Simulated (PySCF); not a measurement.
# C₄H₁₂N₂Si (SMILES C[Si](N)(N)C1CC1): what the fields show

Input file:

```
{"job": {"kind": "nmr", "xc": "PBE0", "basis": "pcSseg-1"}, "charge": 0, "multiplicity": 1}
C     -1.153217    -1.662104    -1.190670
Si    -0.749792    -0.165405    -0.084076
N     -1.988552     1.010476    -0.377957
N     -0.860554    -0.397122     1.628671
C      1.024031     0.384987    -0.452626
C      2.170218     0.042932     0.456347
C      1.678307     1.448976     0.382820
H     -2.166607    -2.009355    -1.018766
H     -1.065044    -1.419315    -2.244459
H     -0.480484    -2.490569    -0.991609
H     -2.202847     1.236127    -1.335136
H     -1.958686     1.856454     0.168489
H     -0.267760    -1.090677     2.053667
H     -1.786734    -0.462698     2.019135
H      1.285446     0.416972    -1.505280
H      3.126032    -0.192877     0.010602
H      1.962665    -0.517568     1.354487
H      2.296470     2.186709    -0.108476
H      1.127304     1.833308     1.227376
```

Launched as:

```sh
OMP_NUM_THREADS=1 python probes_run.py task.json out
```

Geometry: GFN2-xTB.

All numbers below come from PySCF 2.14.0, PBE0/pcSseg-1, SCF density, gas phase, non-relativistic.

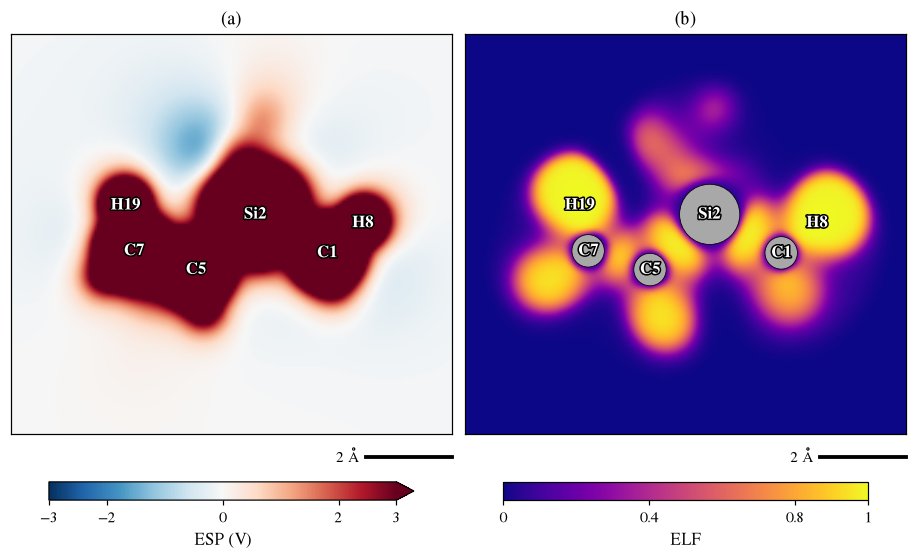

Figure 1. (a) electrostatic potential; (b) ELF on the plane of atoms C5, C7 and H19. Grey discs cover the atomic cores in the ELF map.

Question: Describe what can be read from this map.

Answer:
- The plane passes through C, Si and H nuclei.
- C–C (1.50 Å): the ELF peaks at about 0.85 between the atoms: a covalent bond.
- C–Si (1.89 Å): the ELF peaks at about 0.95 between the atoms: a shared electron pair.
- C–H (1.08 Å): the ELF climbs to about 1 towards the hydrogen, as it does in any bond to H: a covalent bond by its length.
- In this plane, outside the dense part of the molecule, the potential is most negative (−1.5 V) near N4, which lies off the plane.

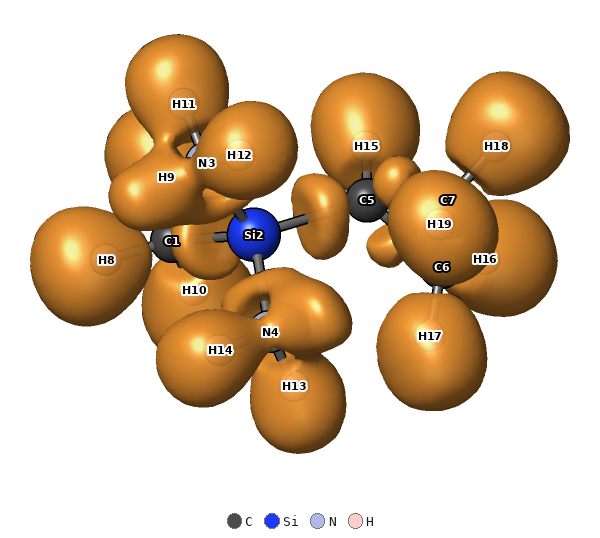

Figure 2. Isosurface of the electron localisation function at 0.8 (orange), seen from one side. Core shells and regions of very low density are left out.

Question: Where are the electrons localised?

Answer: The ELF exceeds this value in three regions between bonded C–C atoms (shared pairs), two regions between bonded C–Si atoms (shared pairs), eight regions around hydrogen nuclei and two joined regions spread over several atoms (H, N), in which their bonds and any lone pairs are merged.


C–C (1.49 Å): the ELF peaks at about 0.90 between the atoms: a shared electron pair. Si–N (1.73 Å): the ELF peaks at about 0.90 between the atoms: a shared but strongly polarised pair.

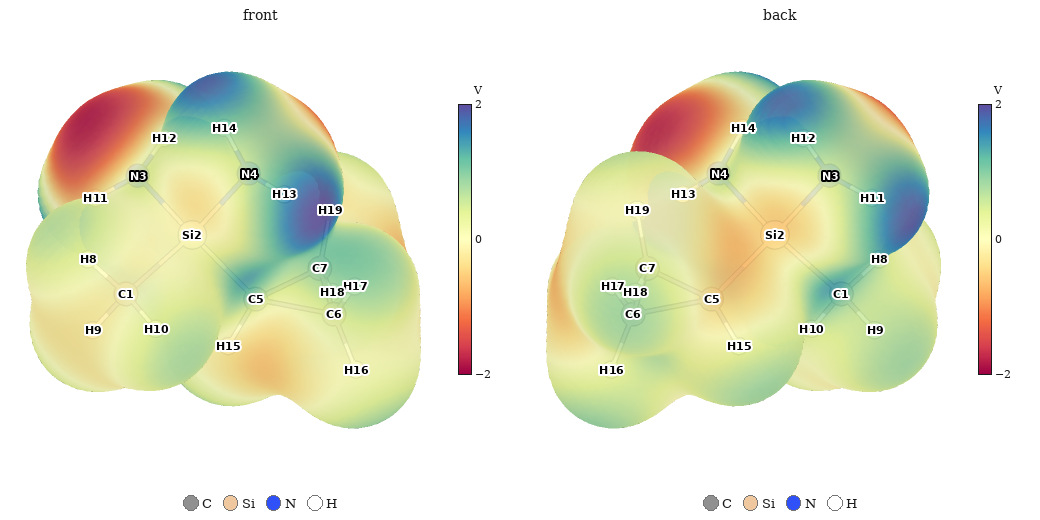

Figure 3. The electrostatic potential painted on the density surface at 0.004 e/bohr³, seen from the front and from behind; red is negative and blue positive.

Question: Where is the surface potential most negative and most positive?

Answer: The most negative region (about −1.8 V) lies over N3 and N4, the most positive (about +1.9 V) over H11, H13 and H14.

Question: What dipole moment does the calculation give?

Answer: Its dipole moment is 0.21 D.

Cost: the PBE0/pcSseg-1 NMR shielding run behind this (19 atoms in its input) took 64 s of wall time on one thread of Arm Neoverse N1, with a peak memory of 0.85 GiB. The host was shared with other jobs, which can slow a run.
